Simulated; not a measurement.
**The series with 37 electrons, Rb to Bk⁶⁰⁺**

Aim: how levels and radii change as the nucleus grows at a fixed number of electrons, all in [Kr] 5s1.

Method: Dirac Kohn-Sham, PBE, spin-unpolarised, spherical densities, point nucleus. Code: a radial shooting solver on a logarithmic mesh, Libxc functionals.

## Step 1: The system

- electrons: 37
- ions: Rb, Zr³⁺, Tc⁶⁺, Pd⁹⁺, In¹²⁺, Te¹⁵⁺, Cs¹⁸⁺, Ce²¹⁺, Pm²⁴⁺, Gd²⁷⁺, Ho³⁰⁺, Yb³³⁺, Ta³⁶⁺, Os³⁹⁺, Au⁴²⁺, Pb⁴⁵⁺, At⁴⁸⁺, Ra⁵¹⁺, Pa⁵⁴⁺, Pu⁵⁷⁺, Bk⁶⁰⁺
- configuration: [Kr] 5s1

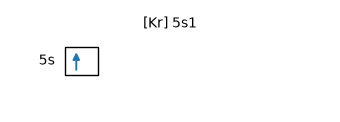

Outer shells as boxes.

In the logs a row gives level, spin channel, occupation and eigenvalue; Etot, Ekin, Encl (electron-nucleus), Eh (Hartree) and Exc are energies, all in hartree; err is the last residual, it the number of iterations.

## Step 2: Rb

Input:

```text
Z 37
configuration [Kr] 5s1
relativity Dirac
functional pbe,pbe
spin unpolarised
j_filling energy
nucleus point
c 137.035999084
```

Standard output:

```text
1s1/2   1   2.0000        -552.26968009
2s1/2   1   2.0000         -73.76149113
2p1/2   1   2.0000         -66.89901535
2p3/2   1   4.0000         -64.66524426
3s1/2   1   2.0000         -10.94610309
3p1/2   1   2.0000          -8.48781536
3p3/2   1   4.0000          -8.15228512
3d3/2   1   4.0000          -3.85257910
3d5/2   1   6.0000          -3.79562185
4s1/2   1   2.0000          -1.17161363
4p1/2   1   2.0000          -0.60843289
4p3/2   1   4.0000          -0.57614509
5s1/2   1   1.0000          -0.08200183
Etot -2981.4526953015825
Ekin 3066.396071529366
Encl -7198.824510993338
Eh 1251.7774890720407
Exc -100.80174490965163
err 5.288165032310716e-09
it 14
```

The top filled level is 5s1/2, -2.231 eV.

Sizes of the orbitals, from the radial functions (bohr):

```
level  occupation  energy (eV)     <r>  outermost maximum (interpolated)  90 % within  nodes
3p1/2           2      -230.97  0.5116                             0.441        0.779      1
3p3/2           4      -221.83  0.5221                             0.449        0.794      1
3d3/2           4      -104.83  0.5231                             0.392        0.852      0
3d5/2           6      -103.28  0.5269                             0.394        0.858      0
4s1/2           2      -31.881   1.456                              1.26         2.15      3
4p1/2           2      -16.556   1.701                              1.41         2.58      2
4p3/2           4      -15.678   1.740                              1.44         2.64      2
5s1/2           1       -2.231   5.247                              4.37         7.91      4
```

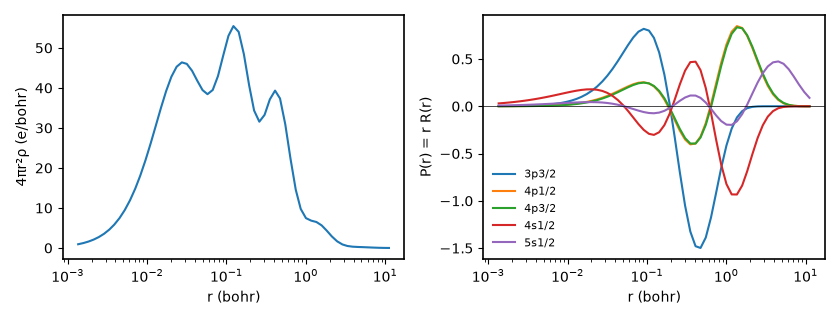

Left: shells in the radial density. Right: radial functions of the outer levels.

## Step 3: Zr³⁺

Changes since step 2:

```diff
@@ -1,3 +1,3 @@
-Z 37
-configuration [Kr] 5s1
+Z 40
+configuration [Kr] 5s1 4d0 5p0
 relativity Dirac
```

Standard output:

```text
1s1/2   1   2.0000        -655.95838380
2s1/2   1   2.0000         -91.91015542
2p1/2   1   2.0000         -84.23269297
2p3/2   1   4.0000         -81.07772187
3s1/2   1   2.0000         -16.05603486
3p1/2   1   2.0000         -13.19886109
3p3/2   1   4.0000         -12.69618704
3d3/2   1   4.0000          -7.66201514
3d5/2   1   6.0000          -7.57011612
4s1/2   1   2.0000          -3.14184058
4p1/2   1   2.0000          -2.35753420
4p3/2   1   4.0000          -2.28789639
5s1/2   1   1.0000          -0.95523143
4d3/2   1   0.0000          -1.14781120
4d5/2   1   0.0000          -1.14029488
5p1/2   1   0.0000          -0.76018046
5p3/2   1   0.0000          -0.74787624
Etot -3597.2214352912238
Ekin 3717.669059072595
Encl -8638.241600777548
Eh 1436.492418497743
Exc -113.14131208401346
err 2.4820226258508294e-09
it 14
```

5s1/2 is the highest filled level (-25.993 eV).

## Step 4: Tc⁶⁺

Changes since step 3:

```diff
@@ -1,2 +1,2 @@
-Z 40
+Z 43
 configuration [Kr] 5s1 4d0 5p0
```

Standard output:

```text
1s1/2   1   2.0000        -769.93247143
2s1/2   1   2.0000        -112.79342364
2p1/2   1   2.0000        -104.27332299
2p3/2   1   4.0000         -99.92824619
3s1/2   1   2.0000         -22.43141712
3p1/2   1   2.0000         -19.15986418
3p3/2   1   4.0000         -18.43064671
3d3/2   1   4.0000         -12.65278512
3d5/2   1   6.0000         -12.51217462
4s1/2   1   2.0000          -5.84161125
4p1/2   1   2.0000          -4.83310023
4p3/2   1   4.0000          -4.70728263
5s1/2   1   1.0000          -2.32528003
4d3/2   1   0.0000          -3.12164512
4d5/2   1   0.0000          -3.10331792
5p1/2   1   0.0000          -2.00374809
5p3/2   1   0.0000          -1.97203060
Etot -4277.348090219115
Ekin 4443.9816634049785
Encl -10212.468155526523
Eh 1616.5819745859033
Exc -125.44357268347376
err 9.995025023114322e-10
it 15
```

5s1/2 is the highest filled level (-63.274 eV).

## Step 5: Pd⁹⁺

Changes since step 4:

```diff
@@ -1,2 +1,2 @@
-Z 43
+Z 46
 configuration [Kr] 5s1 4d0 5p0
```

Standard output:

```text
1s1/2   1   2.0000        -894.31949793
2s1/2   1   2.0000        -136.37857165
2p1/2   1   2.0000        -126.98813581
2p3/2   1   4.0000        -121.13120080
3s1/2   1   2.0000         -29.99124070
3p1/2   1   2.0000         -26.29149333
3p3/2   1   4.0000         -25.26283867
3d3/2   1   4.0000         -18.73439344
3d5/2   1   6.0000         -18.52809021
4s1/2   1   2.0000          -9.19837363
4p1/2   1   2.0000          -7.96308423
4p3/2   1   4.0000          -7.75758678
5s1/2   1   1.0000          -4.12479214
4d3/2   1   0.0000          -5.75060501
4d5/2   1   0.0000          -5.71625680
5p1/2   1   0.0000          -3.67925104
5p3/2   1   0.0000          -3.61799667
Etot -5022.482593962646
Ekin 5248.211570520696
Encl -11928.12110795388
Eh 1795.2188693075318
Exc -137.79192583699256
err 7.738687737530897e-09
it 14
```

The top filled level is 5s1/2, -112.24 eV.

## Step 6: In¹²⁺

Changes since step 5:

```diff
@@ -1,2 +1,2 @@
-Z 46
+Z 49
 configuration [Kr] 5s1 4d0 5p0
```

Standard output:

```text
1s1/2   1   2.0000       -1029.32691081
2s1/2   1   2.0000        -162.69900138
2p1/2   1   2.0000        -152.40965174
2p3/2   1   4.0000        -144.65956301
3s1/2   1   2.0000         -38.71912635
3p1/2   1   2.0000         -34.57811045
3p3/2   1   4.0000         -33.16182495
3d3/2   1   4.0000         -25.87682126
3d5/2   1   6.0000         -25.58429137
4s1/2   1   2.0000         -13.19392584
4p1/2   1   2.0000         -11.72868745
4p3/2   1   4.0000         -11.41450230
5s1/2   1   1.0000          -6.33478137
4d3/2   1   0.0000          -8.99770027
4d5/2   1   0.0000          -8.94073462
5p1/2   1   0.0000          -5.76502592
5p3/2   1   0.0000          -5.66155920
Etot -5833.518124817519
Ekin 6133.82561840688
Encl -13790.686211563021
Eh 1973.5691683553023
Exc -150.2267000166796
err 5.941947282730517e-09
it 14
```

The top filled level is 5s1/2, -172.38 eV.

## Step 7: Te¹⁵⁺

Changes since step 6:

```diff
@@ -1,2 +1,2 @@
-Z 49
+Z 52
 configuration [Kr] 5s1 4d0 5p0
```

Standard output:

```text
1s1/2   1   2.0000       -1175.20361037
2s1/2   1   2.0000        -191.81262146
2p1/2   1   2.0000        -180.59426997
2p3/2   1   4.0000        -170.50274542
3s1/2   1   2.0000         -48.61886921
3p1/2   1   2.0000         -44.02362339
3p3/2   1   4.0000         -42.11417971
3d3/2   1   4.0000         -34.06684696
3d5/2   1   6.0000         -33.66365013
4s1/2   1   2.0000         -17.82434019
4p1/2   1   2.0000         -16.12534447
4p3/2   1   4.0000         -15.66714562
5s1/2   1   1.0000          -8.94836319
4d3/2   1   0.0000         -12.84680799
4d5/2   1   0.0000         -12.75913129
5p1/2   1   0.0000          -8.25313832
5p3/2   1   0.0000          -8.09183180
Etot -6711.519156571563
Ekin 7104.854810624243
Encl -15805.880791223033
Eh 2152.282922608375
Exc -162.77609858114857
err 4.150867992401786e-09
it 14
```

5s1/2 is the highest filled level (-243.50 eV).

## Step 8: Cs¹⁸⁺

Changes since step 7:

```diff
@@ -1,2 +1,2 @@
-Z 52
+Z 55
 configuration [Kr] 5s1 4d0 5p0
```

Standard output:

```text
1s1/2   1   2.0000       -1332.23448965
2s1/2   1   2.0000        -223.79373847
2p1/2   1   2.0000        -211.61424926
2p3/2   1   4.0000        -198.65770830
3s1/2   1   2.0000         -59.70480773
3p1/2   1   2.0000         -54.64204991
3p3/2   1   4.0000         -52.11431310
3d3/2   1   4.0000         -43.29872121
3d5/2   1   6.0000         -42.75614799
4s1/2   1   2.0000         -23.09227965
4p1/2   1   2.0000         -21.15511372
4p3/2   1   4.0000         -20.51038718
5s1/2   1   1.0000         -11.96397950
4d3/2   1   0.0000         -17.28992630
4d5/2   1   0.0000         -17.16180126
5p1/2   1   0.0000         -11.14145758
5p3/2   1   0.0000         -10.90331319
Etot -7657.706359761095
Ekin 8165.940419587688
Encl -17979.981298981395
Eh 2331.7982526541477
Exc -175.46373302153677
err 3.118469795344127e-09
it 14
```

The top filled level is 5s1/2, -325.56 eV.

## Step 9: Ce²¹⁺

Changes since step 8:

```diff
@@ -1,2 +1,2 @@
-Z 55
+Z 58
 configuration [Kr] 5s1 4d0 5p0
```

Standard output:

```text
1s1/2   1   2.0000       -1500.74082454
2s1/2   1   2.0000        -258.73075946
2p1/2   1   2.0000        -245.55544537
2p3/2   1   4.0000        -229.12567694
3s1/2   1   2.0000         -71.99839578
3p1/2   1   2.0000         -66.45420149
3p3/2   1   4.0000         -63.16087899
3d3/2   1   4.0000         -53.57074643
3d5/2   1   6.0000         -52.85544635
4s1/2   1   2.0000         -29.00437468
4p1/2   1   2.0000         -26.82403347
4p3/2   1   4.0000         -25.94211825
5s1/2   1   1.0000         -15.38307271
4d3/2   1   0.0000         -22.32312358
4d5/2   1   0.0000         -22.14301304
5p1/2   1   0.0000         -14.43102631
5p3/2   1   0.0000         -14.09321823
Etot -8673.458247579336
Ekin 9322.411141287252
Encl -20320.0090664574
Eh 2512.451276033463
Exc -188.31159844264738
err 2.4579054115201626e-09
it 14
```

The top filled level is 5s1/2, -418.59 eV.

## Step 10: Pm²⁴⁺

Changes since step 9:

```diff
@@ -1,2 +1,2 @@
-Z 58
+Z 61
 configuration [Kr] 5s1 4d0 5p0
```

Standard output:

```text
1s1/2   1   2.0000       -1681.08291375
2s1/2   1   2.0000        -296.72588900
2p1/2   1   2.0000        -282.51700770
2p3/2   1   4.0000        -261.91063352
3s1/2   1   2.0000         -85.52683617
3p1/2   1   2.0000         -79.48637709
3p3/2   1   4.0000         -75.25514486
3d3/2   1   4.0000         -64.88373299
3d5/2   1   6.0000         -63.95733313
4s1/2   1   2.0000         -35.57014787
4p1/2   1   2.0000         -33.14102191
4p3/2   1   4.0000         -31.96203945
5s1/2   1   1.0000         -19.20909715
4d3/2   1   0.0000         -27.94482761
4d5/2   1   0.0000         -27.69923237
5p1/2   1   0.0000         -18.12496370
5p3/2   1   0.0000         -17.66033144
Etot -9760.320930156178
Ekin 10580.38572629025
Encl -22833.8909008407
Eh 2694.525826072713
Exc -201.34158167844106
err 1.9991853030420876e-09
it 14
```

The top filled level is 5s1/2, -522.71 eV.

## Step 11: Gd²⁷⁺

Changes since step 10:

```diff
@@ -1,2 +1,2 @@
-Z 61
+Z 64
 configuration [Kr] 5s1 4d0 5p0
```

Standard output:

```text
1s1/2   1   2.0000       -1873.66408966
2s1/2   1   2.0000        -337.89579208
2p1/2   1   2.0000        -322.61201437
2p3/2   1   4.0000        -297.01852304
3s1/2   1   2.0000        -100.32259988
3p1/2   1   2.0000         -93.76991101
3p3/2   1   4.0000         -88.40015618
3d3/2   1   4.0000         -77.24020844
3d5/2   1   6.0000         -76.05892179
4s1/2   1   2.0000         -42.80155708
4p1/2   1   2.0000         -40.11740034
4p3/2   1   4.0000         -38.57104955
5s1/2   1   1.0000         -23.44705862
4d3/2   1   0.0000         -34.15498371
4d5/2   1   0.0000         -33.82827499
5p1/2   1   0.0000         -22.22795849
5p3/2   1   0.0000         -21.60443947
Etot -10920.023388683083
Ekin 11946.902968128321
Encl -25530.629465434922
Eh 2878.2795103617677
Exc -214.57640173824916
err 1.6608202661004053e-09
it 14
```

Highest occupied level: 5s1/2 at -638.03 eV.

## Step 12: Ho³⁰⁺

Changes since step 11:

```diff
@@ -1,2 +1,2 @@
-Z 64
+Z 67
 configuration [Kr] 5s1 4d0 5p0
```

Standard output:

```text
1s1/2   1   2.0000       -2078.93590582
2s1/2   1   2.0000        -382.37288755
2p1/2   1   2.0000        -365.96871325
2p3/2   1   4.0000        -334.45679024
3s1/2   1   2.0000        -116.42340790
3p1/2   1   2.0000        -109.34116258
3p3/2   1   4.0000        -102.60026974
3d3/2   1   4.0000         -90.64397463
3d5/2   1   6.0000         -89.15819771
4s1/2   1   2.0000         -50.71283544
4p1/2   1   2.0000         -47.76671666
4p3/2   1   4.0000         -45.77090844
5s1/2   1   1.0000         -28.10330150
4d3/2   1   0.0000         -40.95459717
4d5/2   1   0.0000         -40.52884345
5p1/2   1   0.0000         -26.74603245
5p3/2   1   0.0000         -25.92602203
Etot -12154.497623898602
Ekin 13430.084443618223
Encl -28420.500866944778
Eh 3063.9591214396146
Exc -228.0403220116625
err 1.7108768954561098e-09
it 14
```

5s1/2 is the highest filled level (-764.73 eV).

(Part 1 of 2 ends here.)

Cost: 21 timed runs behind this took 0.14 to 0.17 s of wall time each (median 0.15 s), on one thread (processor not recorded).
